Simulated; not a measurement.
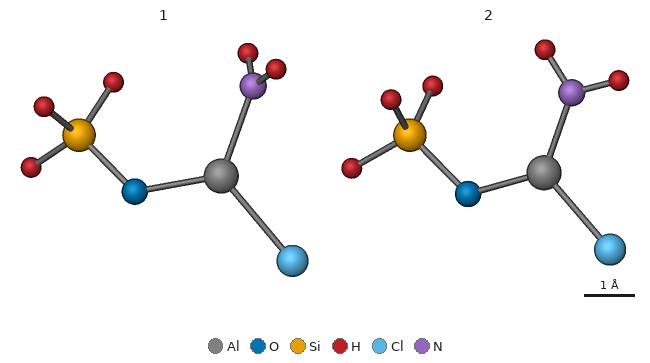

Two geometries of AlSiNH5OCl, drawn at one scale. One is the start of a relaxation, the other its converged end. A ball-and-stick model, seen at a tilt.

Level of theory: RKS PBE0/STO-3G. Settings: no spin polarisation; force threshold 0.02 eV/Å; at most 40 steps.

**Which of the two is the end point?**

Structure 2 is the relaxed one. The run prepares the start of a later molecular dynamics calculation, from a guessed geometry. After 16 accepted moves (17 points after the start) the energy has fallen by 32.6 kcal/mol. Largest force component: 3.4 eV/Å at the start, 0.015 eV/Å at the end. The line search rejected the trial step at point 5 of the run, counted from 0. The forces were under the threshold at step 14 (counted from 0), but the run went on from there. An H atom moves most after the best rigid fit: 0.93 Å. Largest moves by element: H 0.93 Å, O 0.37 Å, Cl 0.36 Å, N 0.21 Å, Si 0.16 Å, Al 0.08 Å. Near-neighbour distances that change, for instance: Al–N 1.920 → 1.717 Å, Al–Cl 2.230 → 2.076 Å, Al–O 1.780 → 1.673 Å, H–N 1.060 → 1.031 Å. Bond angles that change, for instance: H–N–H 120.0° → 109.5°, Al–N–H 120.0° → 126.1°, O–Al–N 120.0° → 125.5°. Among other motions, groups turn about Al–N by about 60°, O–Si by about 35°. The run took 30 s on 1 thread of Intel(R) Xeon(R) 6975P-C (Granite Rapids) (shared host), peak memory 0.19 GiB.

Limits of the set-up: STO-3G is a minimal basis, so the numbers are rough.
